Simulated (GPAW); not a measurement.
# A GW run on K3RbCl4 (ordered alloy, started on the rocksalt lattice) (Pm-3m) in GPAW, with inputs changed

Aim: change inputs of a GW run on K3RbCl4 (ordered alloy, started on the rocksalt lattice) (Pm-3m) and see what moves.

Method: LDA and many-body steps on it, plane waves, in GPAW 26.7.0.

The structure was built from a prototype and need not be the compound's stable phase.

## 1. The structure

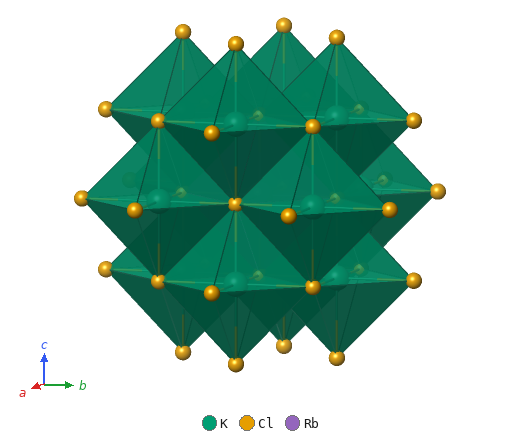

Start, viewed slightly off an axis; potassium teal, chlorine orange, rubidium purple. Some periodic images of atoms are drawn too.

Structure file:

```cif
data_structure
_symmetry_space_group_name_H-M 'Pm-3m'
_symmetry_Int_Tables_number 221
_cell_length_a 6.1673
_cell_length_b 6.1673
_cell_length_c 6.1673
_cell_angle_alpha 90.000
_cell_angle_beta 90.000
_cell_angle_gamma 90.000
_cell_volume 234.57
loop_
_atom_site_label
_atom_site_type_symbol
_atom_site_symmetry_multiplicity
_atom_site_Wyckoff_symbol
_atom_site_fract_x
_atom_site_fract_y
_atom_site_fract_z
_atom_site_occupancy
K1 K 3 d 0.50000 0.00000 0.00000 1
Cl1 Cl 3 c 0.00000 0.50000 0.50000 1
Rb1 Rb 1 b 0.50000 0.50000 0.50000 1
Cl2 Cl 1 a 0.00000 0.00000 0.00000 1
```

The structure was relaxed with LDA. The structure type comes from a generator and need not be one that this composition takes. The runs that relaxed it are not among those shown.

## 2. Base

This step: GPAW 26.7.0; G0W0 on LDA, plane waves, PAW.

G0W0 replaces the xc potential by the self-energy, built once from these orbitals. Only a window of levels is corrected, while the sums run over the empty bands that the input names.

Input file run.py:

```python
import json
import numpy as np
from gpaw.mpi import world
from gpaw.response.g0w0 import G0W0

gw = G0W0('full.gpw',
    filename='gw',
    kpts=[0],
    bands=(30, 34),
    ecut=24,
    nbands=62,
    integrate_gamma='WS',
    ppa=True)
gw.calculate()
res = {mode: {k: v for k, v in r.items() if k != 'sigma_eskwn'}
       for mode, r in gw.all_results.items()}

if world.rank == 0:
    with open('result.json', 'w') as f:
        json.dump(res, f, default=lambda x: x.tolist())
```

On the command line:

```console
> mpirun -n 4 gpaw python run.py
```

Numbers of over 12 decimals in the logs are rounded to 6 here.

What it wrote:

```text
Using integrator: PointIntegrator
FrequencyGridDescriptor(from 0.000+0.000j to 0.000+27.211j eV, 2 points)
Nonperiodic BCs:  [False False False]
Using integrator: PointIntegrator
FrequencyGridDescriptor(from 0.000+0.000j to 0.000+27.211j eV, 2 points)
Nonperiodic BCs:  [False False False]
  ___  _ _ _
 |   || | | |
 | | || | | |
 |__ ||_____|
 |___|

BZ k-points: Symmetries present (total): 48

  [... matrices ...]
8 k-points: 2 x 2 x 2 Monkhorst-Pack grid + [1/4,1/4,1/4]
4 k-points in the irreducible part of the Brillouin zone
       k-points in crystal coordinates                weights
   0:     0.00000000    0.00000000    0.00000000          1/8
   1:     0.50000000    0.00000000    0.00000000          3/8
   2:     0.50000000    0.50000000    0.00000000          3/8
   3:     0.50000000    0.50000000    0.50000000          1/8

Distributing spins, k-points and bands (1 x 1 x 4) over 4 processes
Number of blocks: 1

Quasi particle states:
k-points (IBZ indices): [0]
Band range: (30, 34)
  [... matrices ...]
Computational parameters:
Plane wave cut-off: 24 eV
Number of bands: 62
Coulomb cutoff: None
Broadening: 0.1 eV

fxc modes: GW
Kernel: RPA
Using Godby-Needs plasmon-pole approximation:
  Fitting energy: i*E0, E0 = 1.000 Hartree
Summing all q:

Calculating screened Coulomb potential
No Coulomb truncation
FrequencyGridDescriptor(from 0.000+0.000j to 0.000+27.211j eV, 2 points)
Removing empty qpoint cache files...

Calculating chi0 body with:
    Ground state adapter containing:
    Number of spins: 1
    Number of kpoints: 8
    Number of irreducible kpoints: 4
    Number of completely occupied states: 32
    Number of partially occupied states: 32
    Occupied states memory: 16.0 M / cpu

    Linear response parametrization:
    q_c: [0.0, 0.0, 0.0]
    Number of frequency points: 2
    Planewave cutoff: 24.0
    Number of bands: 62
    Number of planewaves: 81
    Broadening (eta): 1e-06
    comm.size: 4
    kncomm.size: 4
    blockcomm.size: 1

    Memory estimate of potentially large arrays:
        chi0_wGG: 0.200226 M / cpu
Integrating chi0 body.

Symmetries of q_c:
    Direct symmetries (Uq -> q): 48
    Indirect symmetries (TUq -> q): 0
In total 48 allowed symmetries.

  [... matrices ...]
4 groups of equivalent kpoints. 50.0% reduction.

Integral kind: response function
Integrating chi0 head and wings.

Symmetries of q_c:
    Direct symmetries (Uq -> q): 48
    Indirect symmetries (TUq -> q): 0
In total 48 allowed symmetries.

  [... matrices ...]
4 groups of equivalent kpoints. 50.0% reduction.

Integral kind: response function wings

Calculating chi0 body with:
    Ground state adapter containing:
    Number of spins: 1
    Number of kpoints: 8
    Number of irreducible kpoints: 4
    Number of completely occupied states: 32
    Number of partially occupied states: 32
    Occupied states memory: 16.0 M / cpu

    Linear response parametrization:
    q_c: [0.5, 0.0, 0.0]
[... the further q-points ...]

Results:
f:      Occupation numbers
eps:     KS-eigenvalues [eV]
vxc:     KS vxc [eV]
exx:     Exact exchange [eV]
sigma:   Self-energies [eV]
dsigma:  Self-energy derivatives
Z:       Renormalization factors
qp:      QP-energies [eV]

k-point 0 (0): (0.000, 0.000, 0.000)                GW
band       f     eps     vxc     exx   sigma  dsigma       Z      qp
                                                                   GW
  30   1.000   0.043 -16.806 -21.082   2.928  -0.205   0.830  -1.075
  31   1.000   0.043 -16.806 -21.082   2.928  -0.205   0.830  -1.075
  32   0.000   4.999  -9.123  -4.669  -2.111  -0.131   0.884   7.070
  33   0.000   5.970  -8.190  -3.549  -1.952  -0.126   0.888   8.359
```

Elapsed: 8.2 s, on 4 MPI ranks of Arm Neoverse V1, shared host; peak memory 1.6 GiB; 33 s of CPU time.

This step gave:

```
G0W0 gap on the points computed              : 8.145 eV
least direct G0W0 gap on the computed points : 8.145 eV
Z at the valence top                         : 0.8300
Z at the conduction bottom                   : 0.8839
starting gap on the mesh                     : 4.956 eV
k of the valence top                         : 0, 0, 0
k of the conduction bottom                   : 0, 0, 0
```

The gap on the mesh goes from 4.96 eV to 8.14 eV, a correction of +3.19 eV.

## 3. Low response cutoff

Edit run.py of step 2 so:

```diff
@@ -9,4 +9,4 @@
     bands=(30, 34),
-    ecut=24,
-    nbands=62,
+    ecut=20,
+    nbands=96,
     integrate_gamma='WS',
```

On the command line:

```console
> mpirun -n 4 gpaw python run.py
```

What it wrote:

```text
Using integrator: PointIntegrator
FrequencyGridDescriptor(from 0.000+0.000j to 0.000+27.211j eV, 2 points)
Nonperiodic BCs:  [False False False]
Using integrator: PointIntegrator
FrequencyGridDescriptor(from 0.000+0.000j to 0.000+27.211j eV, 2 points)
Nonperiodic BCs:  [False False False]
  ___  _ _ _
 |   || | | |
 | | || | | |
 |__ ||_____|
 |___|

BZ k-points: Symmetries present (total): 48

  [... matrices ...]
8 k-points: 2 x 2 x 2 Monkhorst-Pack grid + [1/4,1/4,1/4]
4 k-points in the irreducible part of the Brillouin zone
       k-points in crystal coordinates                weights
   0:     0.00000000    0.00000000    0.00000000          1/8
   1:     0.50000000    0.00000000    0.00000000          3/8
   2:     0.50000000    0.50000000    0.00000000          3/8
   3:     0.50000000    0.50000000    0.50000000          1/8

Distributing spins, k-points and bands (1 x 1 x 4) over 4 processes
Number of blocks: 1

Quasi particle states:
k-points (IBZ indices): [0]
Band range: (30, 34)
  [... matrices ...]
Computational parameters:
Plane wave cut-off: 20 eV
Number of bands: 96
Coulomb cutoff: None
Broadening: 0.1 eV

fxc modes: GW
Kernel: RPA
Using Godby-Needs plasmon-pole approximation:
  Fitting energy: i*E0, E0 = 1.000 Hartree
Summing all q:

Calculating screened Coulomb potential
No Coulomb truncation
FrequencyGridDescriptor(from 0.000+0.000j to 0.000+27.211j eV, 2 points)
Removing empty qpoint cache files...

Calculating chi0 body with:
    Ground state adapter containing:
    Number of spins: 1
    Number of kpoints: 8
    Number of irreducible kpoints: 4
    Number of completely occupied states: 32
    Number of partially occupied states: 32
    Occupied states memory: 16.0 M / cpu

    Linear response parametrization:
    q_c: [0.0, 0.0, 0.0]
    Number of frequency points: 2
    Planewave cutoff: 20.0
    Number of bands: 96
    Number of planewaves: 57
    Broadening (eta): 1e-06
    comm.size: 4
    kncomm.size: 4
    blockcomm.size: 1

    Memory estimate of potentially large arrays:
        chi0_wGG: 0.099152 M / cpu
Integrating chi0 body.

Symmetries of q_c:
    Direct symmetries (Uq -> q): 48
    Indirect symmetries (TUq -> q): 0
In total 48 allowed symmetries.

  [... matrices ...]
4 groups of equivalent kpoints. 50.0% reduction.

Integral kind: response function
Integrating chi0 head and wings.

Symmetries of q_c:
    Direct symmetries (Uq -> q): 48
    Indirect symmetries (TUq -> q): 0
In total 48 allowed symmetries.

  [... matrices ...]
4 groups of equivalent kpoints. 50.0% reduction.

Integral kind: response function wings

Calculating chi0 body with:
    Ground state adapter containing:
    Number of spins: 1
    Number of kpoints: 8
    Number of irreducible kpoints: 4
    Number of completely occupied states: 32
    Number of partially occupied states: 32
    Occupied states memory: 16.0 M / cpu

    Linear response parametrization:
    q_c: [0.5, 0.0, 0.0]
[... the further q-points ...]

Results:
f:      Occupation numbers
eps:     KS-eigenvalues [eV]
vxc:     KS vxc [eV]
exx:     Exact exchange [eV]
sigma:   Self-energies [eV]
dsigma:  Self-energy derivatives
Z:       Renormalization factors
qp:      QP-energies [eV]

k-point 0 (0): (0.000, 0.000, 0.000)                GW
band       f     eps     vxc     exx   sigma  dsigma       Z      qp
                                                                   GW
  30   1.000   0.043 -16.806 -21.082   2.760  -0.194   0.838  -1.226
  31   1.000   0.043 -16.806 -21.082   2.760  -0.194   0.838  -1.226
  32   0.000   4.999  -9.123  -4.669  -2.766  -0.139   0.878   6.481
  33   0.000   5.970  -8.190  -3.549  -2.555  -0.135   0.881   7.808
```

Wall time 11 s (4 MPI ranks); peak memory 1.5 GiB.

This step gave:

```yaml
g0w0_gap_on_the_points_computed: 7.707 eV
least_direct_g0w0_gap_on_the_computed_points: 7.707 eV
z_at_the_valence_top: 0.8376
z_at_the_conduction_bottom: 0.8781
starting_gap_on_the_mesh: 4.956 eV
k_of_the_valence_top: 0, 0, 0
k_of_the_conduction_bottom: 0, 0, 0
```

## 4. Bands and relbands together

Edit run.py of step 3 so:

```diff
@@ -9,6 +9,7 @@
     bands=(30, 34),
-    ecut=20,
+    ecut=32,
     nbands=96,
     integrate_gamma='WS',
-    ppa=True)
+    ppa=True,
+    relbands=(-1, 1))
 gw.calculate()
```

On the command line:

```console
> mpirun -n 4 gpaw python run.py
```

What it wrote:

```text
Using integrator: PointIntegrator
FrequencyGridDescriptor(from 0.000+0.000j to 0.000+27.211j eV, 2 points)
Nonperiodic BCs:  [False False False]
Using integrator: PointIntegrator
FrequencyGridDescriptor(from 0.000+0.000j to 0.000+27.211j eV, 2 points)
Nonperiodic BCs:  [False False False]

--- the script ended with ---
ValueError: Use bands or relbands!
```

Run time: 13 s. Hardware: 4 MPI ranks; peak memory 0.62 GiB.

The run stopped with an error after 13 s.

The program's words: ValueError: Use bands or relbands!

The fault put into this input: bands and relbands together.

## 5. The runs together

Times are wall times on 4 MPI ranks of Arm Neoverse V1, shared host, good to a factor of about two.

```csv
run,mesh,bands,screening cutoff (eV),DFT gap (eV),gap on the mesh (eV),direct (eV),time
base,2×2×2,62,24,4.956,8.145,8.145,8.2 s
low response cutoff,2×2×2,96,20,4.956,7.707,7.707,11 s
```

## 6. What came out

```yaml
base: 8.145 eV
low_response_cutoff: 7.707 eV
known_limits: not at the basis limit; no spin-orbit coupling; coarse k mesh
```

**Reading.** Low response cutoff: −0.438 eV against base (keys changed: ecut_chi and nbands; the shift is their joint effect). Bands and cutoff are finite, so the gap is not at the basis limit. The miss can reach some tenths of an eV and take either sign; the mesh is an error of its own. These stock PAW sets were not made for GW. In the G0W0 runs levels were corrected at 1 k point alone, so a gap called «on the mesh» is the least over those, and an edge elsewhere would be missed. The 2×2×2 mesh is coarse for this cell, which bears on the long-range parts of exchange and screening. The many-body steps are scalar-relativistic: spin-orbit coupling is not in them.

[Paths, hosts, dates, memory and timing lines, banners, echoed tables and standing remarks are left out of the program output.]

[Logs are printed without paths, hosts, clocks, repeated set-up lines and the standing remarks that a program may print on its own settings, such as how far it seeks lower states.]

[Runs of the session that timed out or met a known fault of the program may be left out.]

[Hosts, paths, dates, database ids (printed as entryN), source tags and the programs' standing remarks are cut or masked in the printed files.]
